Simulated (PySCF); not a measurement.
The calculation's input:

```
{"job": {"kind": "uv", "xc": "PBE0", "basis": "def2-SVPD", "nstates": 8, "ntriplets": 3}, "charge": 0, "multiplicity": 1}
Si     2.442971     0.136709     0.002752
N      0.908319    -0.499927     0.459545
C     -0.289244     0.275860     0.447395
C     -1.527336    -0.384081     1.020487
C     -2.193178    -0.278835    -0.126384
Cl    -3.772934    -0.683087    -0.625606
C     -1.087543     0.376956    -0.900360
H      2.650680     1.317226     0.839639
H      3.371884    -0.952436     0.285662
H      2.549706     0.537618    -1.409089
H      0.721531    -1.470469     0.254131
H     -0.069713     1.255864     0.875633
H     -1.747461    -0.784483     1.990511
H     -1.292675     1.383787    -1.257544
H     -0.669420    -0.222715    -1.706030
```

Launched as:

```sh
OMP_NUM_THREADS=1 python probes_run.py task.json out
```

Geometry: GFN2-xTB.

The calculation used PBE0/def2-SVPD, SCF density, gas phase (PySCF).

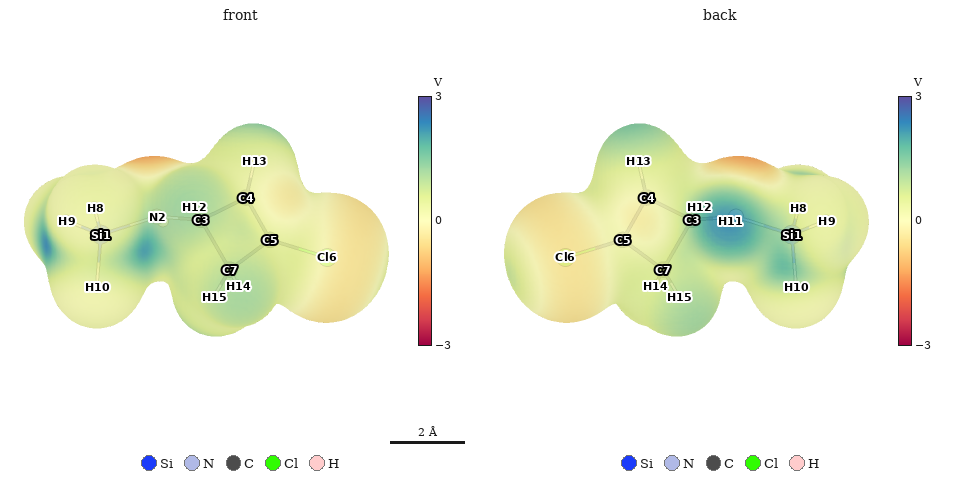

C4H8ClNSi. The electrostatic potential painted on the density surface at 0.004 e/bohr³, seen from the front and from behind; the colour scale runs from red (negative) to blue (positive).

Describe the electrostatic potential map.

Answer. The most negative region (about −1.1 V, or −25 kcal/mol for a unit charge) lies over N2, the most positive (about +2.2 V, or +51 kcal/mol for a unit charge) over Si1 and H11. Cl6 shows a σ-hole: about +0.8 V, or +18 kcal/mol for a unit charge at the tip opposite its bond, against about −0.4 V, or −9 kcal/mol for a unit charge on its flanks. N2 is a likely acceptor of a hydrogen bond.

Run time: the TDDFT PBE0/def2-SVPD run behind this (15 atoms in its input) needed 53 s of wall time on one thread of Arm Neoverse V1, with a peak memory of 0.85 GiB. The host was shared with other jobs.
